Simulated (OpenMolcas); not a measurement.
**C6H12O3 (propylene glycol methyl ether acetate (PGMEA)), step by step**

Wanted: the energy (singlet C6H12O3, HF/ANO-RCC-VDZ), then the vertical excitations (singlet C6H12O3, CASSCF(4,5)/ANO-RCC-VDZ), then a single-point energy (triplet C6H12O3, MC-PDFT[trevPBE](4,5)/ANO-RCC-VDZ), then the vertical excitations (singlet C6H12O3, MC-PDFT[ftLSDA](4,5)/ANO-RCC-VDZ), then a calculation of the kind “spin-orbit” (singlet C6H12O3, CASSCF(4,5)/ANO-RCC-VDZ), then the vertical excitations (singlet C6H12O3, CASPT2[IPEA 0](4,5)/ANO-RCC-VDZ) of C6H12O3. 

The calculation is run with OpenMolcas 26.06.

1 further run of the same task is left out (it didn't finish).

## (1) The system as given

The species is C6H12O3 (21 atoms), meant as a singlet with charge 0. SMILES: `COCC(C)OC(C)=O`. The shape is that of a PBE0-D4/def2-TZVP optimisation. This is one conformer, not always the lowest.

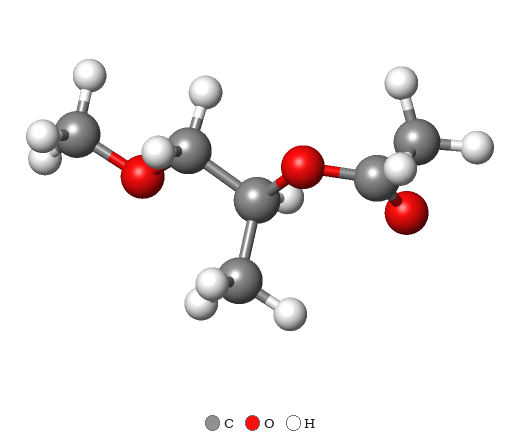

The structure, seen from a chosen angle (carbon grey, oxygen red, hydrogen white).

## (2) The energy at HF/ANO-RCC-VDZ (DKH2, RICD fitting) (run 1)

Contents of step1.inp:

```
* C6H12O3 Hartree-Fock

&GATEWAY
 XBAS
 C.ANO-RCC-VDZ
 O.ANO-RCC-VDZ
 H.ANO-RCC-VDZ
 End of Basis
 ZMAT
 C1
 O2 1 1.400431
 C3 2 1.39927 1 112.47613
 C4 3 1.514208 2 108.23336 1 179.81006
 C5 4 1.509361 3 113.21654 2 -63.10713
 O6 4 1.436638 5 110.52722 3 117.13807
 C7 6 1.341501 4 116.95754 5 84.73706
 C8 7 1.498138 6 110.76558 4 -178.76651
 O9 7 1.200948 6 123.97415 4 1.00406
 H10 1 1.098797 2 111.47487 3 60.65434
 H11 1 1.089962 10 108.94572 2 -118.55751
 H12 1 1.098826 11 108.97718 10 118.04624
 H13 3 1.100186 2 110.94225 1 -60.17884
 H14 3 1.101723 13 107.61204 2 -121.44978
 H15 4 1.092302 6 108.5254 7 -36.096
 H16 5 1.093098 4 110.36513 15 176.36758
 H17 5 1.090313 16 109.15425 4 121.6893
 H18 5 1.090684 17 108.73116 16 -118.2409
 H19 8 1.091104 7 110.25743 9 126.71405
 H20 8 1.087005 19 110.38257 7 121.17457
 H21 8 1.092106 20 109.78607 19 -118.14951
 End of ZMAT
 RICD

&SEWARD
 Relativistic=R02E00

&SCF
 PrOrbitals=0
```

The run is started by

```
$ export MOLCAS_MEM=1860
$ pymolcas step1.inp > step1.log
```

The log of the run:

```text
--- Start Module: gateway ---
[...]
--- Stop Module: gateway /rc=_RC_ALL_IS_WELL_ ---
--- Start Module: seward ---
[...]
      Basis functions          105
--- Stop Module: seward /rc=_RC_ALL_IS_WELL_ ---
[...]
--- Start Module: scf ---
[...]
       Convergence after  12 Iterations
[...]
::    Total SCF energy                               -458.9328483755
[...]
      Total spin, S                                     0.0000000000
[...]
      Total electronic charge=   72.000000
      Total            charge=   -0.000000
[...]
      Dipole Moment (debye):
      Origin of the operator (angstrom)=    1.5752   -0.1284    3.4264
                   X=  2.2863E+00               Y=  1.0459E+00               Z= -2.7538E+00           Total=  3.7289E+00
      Quadrupole Moment (debye*angstrom):
[...]
--- Stop Module: scf /rc=_RC_ALL_IS_WELL_ ---
[...]
```

Wall time 9 s (1 thread of AMD EPYC 7R43 (Zen 3), shared host); peak memory 0.081 GiB.

## (3) The excited states at CASSCF(4,5)/ANO-RCC-VDZ (DKH2, RICD fitting, 5 states averaged) (run 2)

Contents of step2.inp:

```
* C6H12O3 CASSCF

&GATEWAY
  XBAS
  C.ANO-RCC-VDZ
  O.ANO-RCC-VDZ
  H.ANO-RCC-VDZ
  End of Basis
  ZMAT
  C1
  O2 1 1.400431
  C3 2 1.39927 1 112.47613
  C4 3 1.514208 2 108.23336 1 179.81006
  C5 4 1.509361 3 113.21654 2 -63.10713
  O6 4 1.436638 5 110.52722 3 117.13807
  C7 6 1.341501 4 116.95754 5 84.73706
  C8 7 1.498138 6 110.76558 4 -178.76651
  O9 7 1.200948 6 123.97415 4 1.00406
  H10 1 1.098797 2 111.47487 3 60.65434
  H11 1 1.089962 10 108.94572 2 -118.55751
  H12 1 1.098826 11 108.97718 10 118.04624
  H13 3 1.100186 2 110.94225 1 -60.17884
  H14 3 1.101723 13 107.61204 2 -121.44978
  H15 4 1.092302 6 108.5254 7 -36.096
  H16 5 1.093098 4 110.36513 15 176.36758
  H17 5 1.090313 16 109.15425 4 121.6893
  H18 5 1.090684 17 108.73116 16 -118.2409
  H19 8 1.091104 7 110.25743 9 126.71405
  H20 8 1.087005 19 110.38257 7 121.17457
  H21 8 1.092106 20 109.78607 19 -118.14951
  End of ZMAT
  RICD

&SEWARD
  Relativistic=R02E00

&RASSCF
  FileOrb=$CurrDir/step1.ScfOrb
  Spin=1
  Nactel=4 0 0
  Inactive=34
  Ras2=5
  CIRoot=5 5 1
  OrbListing=NoCore
```

The run is started by

```
$ export MOLCAS_MEM=1860
$ pymolcas step2.inp > step2.log
```

The log of the run:

```text
--- Start Module: gateway ---
[...]
--- Stop Module: gateway /rc=_RC_ALL_IS_WELL_ ---
--- Start Module: seward ---
[...]
      Basis functions          105
--- Stop Module: seward /rc=_RC_ALL_IS_WELL_ ---
[...]
--- Start Module: rasscf ---
[...]
      Number of active orbitals                  5
[...]
      Spin quantum number                      0.0
[...]
      Active orbitals                            5
[...]
      Number of CSFs                            50
[...]
      Number of root(s) required                 5
[...]
      Convergence after 65 iterations
[...]
      printout of CI-coefficients larger than  0.05 for root  1
      energy=    -458.894938
      conf/sym  11111     Coeff  Weight
             1  22000   0.99949 0.99899
[...]
      Natural orbitals and occupation numbers for root  1
      sym 1:   1.999636   1.999973   0.000019   0.000364   0.000008
      Natural orbitals and occupation numbers for root  2
      sym 1:   1.000784   1.999972   0.000020   0.999216   0.000008
      Natural orbitals and occupation numbers for root  3
      sym 1:   1.999637   1.005696   0.994282   0.000361   0.000023
      Natural orbitals and occupation numbers for root  4
      sym 1:   1.999642   1.052536   0.000029   0.000356   0.947438
      Natural orbitals and occupation numbers for root  5
      sym 1:   1.999979   1.013330   0.000002   0.986671   0.000017
      ************************************************************************************************************************
      *                                                    Final results                                                     *
[...]
::    RASSCF root number  1 Total energy:   -458.89493777
::    RASSCF root number  2 Total energy:   -458.66759685
::    RASSCF root number  3 Total energy:   -458.64585395
::    RASSCF root number  4 Total energy:   -458.59310698
::    RASSCF root number  5 Total energy:   -458.53347243
[...]
      Total electronic charge=   72.000000
      Total            charge=   -0.000000
[...]
      Dipole Moment (debye):
      Origin of the operator (angstrom)=    1.5752   -0.1284    3.4264
                   X= -7.7507E+00               Y=  4.1835E+00               Z= -2.1439E+01           Total=  2.3178E+01
      Quadrupole Moment (debye*angstrom):
[...]
--- Stop Module: rasscf /rc=_RC_ALL_IS_WELL_ ---
[...]
```

Wall time 35 s (1 thread of AMD EPYC 7R43 (Zen 3), shared host); peak memory 0.081 GiB.

The roots found:

| excited state | energy (eV) |
| --- | --- |
| 1 | 6.186 |
| 2 | 6.778 |
| 3 | 8.213 |
| 4 | 9.836 |

## (4) The triplet: a single-point energy at MC-PDFT[trevPBE](4,5)/ANO-RCC-VDZ (DKH2, RICD fitting) (run 3)

Contents of step3.inp:

```
>>> EXPORT MOLCAS_PRINT=2

&gateway
 coord
 21
 angstrom
 C       -1.731170      -2.453470       1.833700
 O       -1.292600      -1.858810       0.644060
 C       -0.538080      -0.702370       0.870560
 C       -0.112060      -0.144300      -0.471040
 C        0.788760      -1.076400      -1.244270
 O        0.576860       1.076600      -0.156840
 C        0.576270       2.034290      -1.096230
 C        1.355220       3.228900      -0.637360
 O        0.025320       1.932110      -2.158440
 H       -2.373140      -1.773390       2.410520
 H       -2.305490      -3.340330       1.566020
 H       -0.885950      -2.753300       2.468620
 H       -1.128830       0.053340       1.409380
 H        0.351420      -0.927220       1.480500
 H       -0.997260       0.099130      -1.062890
 H        1.705990      -1.271800      -0.682690
 H        1.046680      -0.644460      -2.211580
 H        0.274880      -2.024110      -1.409690
 H        0.987950       3.569860       0.331850
 H        1.271230       4.023090      -1.374780
 H        2.404030       2.952640      -0.509400
 basis
 ANO-RCC-VDZ
 group
 NoSym
 ricd

&seward

&rasscf
 fileorb
 $CurrDir/step2.RasOrb
 spin
 3
 nactel
 4 0 0
 inactive
 34
 ras2
 5
 orblisting
 NoCore

&mcpdft
 ksdft
 T:revPBE
```

The run is started by

```
$ export MOLCAS_MEM=1860
$ pymolcas step3.inp > step3.log
```

The log of the run:

```text
--- Start Module: gateway ---
[...]
--- Stop Module: gateway /rc=_RC_ALL_IS_WELL_ ---
[...]
      Basis functions          105
[...]
--- Start Module: rasscf ---
[...]
      Number of active orbitals                  5
[...]
      Spin quantum number                      1.0
[...]
      Active orbitals                            5
[...]
      Number of CSFs                            45
[...]
      Number of root(s) required                 1
[...]
      Convergence after 56 iterations
[...]
      printout of CI-coefficients larger than  0.05 for root  1
      energy=    -458.708025
      conf/sym  11111     Coeff  Weight
             9  20u0u  -0.98304 0.96638
            44  00u2u  -0.18333 0.03361
      Natural orbitals and occupation numbers for root  1
      sym 1:   1.932759   0.000003   0.999998   0.067238   1.000003
      ************************************************************************************************************************
      *                                                    Final results                                                     *
[...]
::    RASSCF root number  1 Total energy:   -458.70802495
[...]
      Total electronic charge=   72.000000
      Total            charge=   -0.000000
[...]
      Dipole Moment (debye):
      Origin of the operator (angstrom)=   -0.0501    0.2043   -0.2516
                   X=  2.3506E+00               Y=  1.3923E+00               Z= -2.4729E+00           Total=  3.6849E+00
      Quadrupole Moment (debye*angstrom):
[...]
--- Stop Module: rasscf /rc=_RC_ALL_IS_WELL_ ---
[...]
--- Start Module: mcpdft ---
[...]
 ###    WARNING: Deprecation warning: KSDF should be replaced                ###
 ###    with FUNC keyword                                                    ###
 ###############################################################################
[...]
::    MCPDFT root number  1 Total energy:   -461.31916610
--- Stop Module: mcpdft /rc=_RC_ALL_IS_WELL_ ---
[...]
```

Run time: 36 s. Hardware: 1 thread of AMD EPYC 7R43 (Zen 3), shared host; peak memory 0.081 GiB.

## (5) The excited states at MC-PDFT[ftLSDA](4,5)/ANO-RCC-VDZ (DKH2, RICD fitting, 5 states averaged) (run 4)

Contents of step4.input:

```
* C6H12O3 MC-PDFT
>>> EXPORT MOLCAS_PRINT=2

&GATEWAY
 XBAS
 C.ANO-RCC-VDZ
 O.ANO-RCC-VDZ
 H.ANO-RCC-VDZ
 End of Basis
 ZMAT
 C1
 O2 1 1.400431
 C3 2 1.39927 1 112.47613
 C4 3 1.514208 2 108.23336 1 179.81006
 C5 4 1.509361 3 113.21654 2 -63.10713
 O6 4 1.436638 5 110.52722 3 117.13807
 C7 6 1.341501 4 116.95754 5 84.73706
 C8 7 1.498138 6 110.76558 4 -178.76651
 O9 7 1.200948 6 123.97415 4 1.00406
 H10 1 1.098797 2 111.47487 3 60.65434
 H11 1 1.089962 10 108.94572 2 -118.55751
 H12 1 1.098826 11 108.97718 10 118.04624
 H13 3 1.100186 2 110.94225 1 -60.17884
 H14 3 1.101723 13 107.61204 2 -121.44978
 H15 4 1.092302 6 108.5254 7 -36.096
 H16 5 1.093098 4 110.36513 15 176.36758
 H17 5 1.090313 16 109.15425 4 121.6893
 H18 5 1.090684 17 108.73116 16 -118.2409
 H19 8 1.091104 7 110.25743 9 126.71405
 H20 8 1.087005 19 110.38257 7 121.17457
 H21 8 1.092106 20 109.78607 19 -118.14951
 End of ZMAT
 RICD

&SEWARD
 RELATIVISTIC=R02E00

&RASSCF
 FILEORB=$CurrDir/step2.RasOrb
 SPIN=1
 NACTEL=4 0 0
 INACTIVE=34
 RAS2=5
 CIROOT=5 5 1
 ORBLISTING=NoCore

&MCPDFT
 KSDFT=FT:LSDA
```

The run is started by

```
$ export MOLCAS_MEM=1860
$ pymolcas step4.input > step4.log
```

The log of the run:

```text
--- Start Module: gateway ---
[...]
--- Stop Module: gateway /rc=_RC_ALL_IS_WELL_ ---
[...]
      Basis functions          105
[...]
--- Start Module: rasscf ---
[...]
      Number of active orbitals                  5
[...]
      Spin quantum number                      0.0
[...]
      Active orbitals                            5
[...]
      Number of CSFs                            50
[...]
      Number of root(s) required                 5
[...]
      Convergence after  4 iterations
[...]
      printout of CI-coefficients larger than  0.05 for root  1
      energy=    -458.894937
      conf/sym  11111     Coeff  Weight
             1  22000   0.99949 0.99899
[...]
      Natural orbitals and occupation numbers for root  1
      sym 1:   1.999636   1.999973   0.000019   0.000364   0.000008
      Natural orbitals and occupation numbers for root  2
      sym 1:   1.000765   1.999972   0.000020   0.999235   0.000008
      Natural orbitals and occupation numbers for root  3
      sym 1:   1.999637   1.005698   0.994280   0.000361   0.000023
      Natural orbitals and occupation numbers for root  4
      sym 1:   1.999642   1.052539   0.000029   0.000356   0.947435
      Natural orbitals and occupation numbers for root  5
      sym 1:   1.999979   1.013330   0.000002   0.986671   0.000017
      ************************************************************************************************************************
      *                                                    Final results                                                     *
[...]
::    RASSCF root number  1 Total energy:   -458.89493736
::    RASSCF root number  2 Total energy:   -458.66759720
[...]
      Total electronic charge=   72.000000
      Total            charge=   -0.000000
[...]
      Dipole Moment (debye):
      Origin of the operator (angstrom)=    1.5752   -0.1284    3.4264
                   X= -7.7507E+00               Y=  4.1834E+00               Z= -2.1439E+01           Total=  2.3178E+01
      Quadrupole Moment (debye*angstrom):
[...]
--- Stop Module: rasscf /rc=_RC_ALL_IS_WELL_ ---
[...]
--- Start Module: mcpdft ---
[...]
 ###    WARNING: Deprecation warning: KSDF should be replaced                ###
 ###    with FUNC keyword                                                    ###
 ###############################################################################
[...]
::    MCPDFT root number  2 Total energy:   -459.20478299
::    MCPDFT root number  3 Total energy:   -459.19625626
::    MCPDFT root number  4 Total energy:   -459.15994254
::    MCPDFT root number  5 Total energy:   -459.08003035
--- Stop Module: mcpdft /rc=_RC_ALL_IS_WELL_ ---
[...]
```

It took 22 s on 1 thread of AMD EPYC 7R43 (Zen 3), shared host; peak memory 0.081 GiB.

The roots found:

| excited state | energy (eV) |
| --- | --- |
| 1 | 6.434 |
| 2 | 6.666 |
| 3 | 7.654 |
| 4 | 9.828 |

(Part 1 of 2 ends here.)
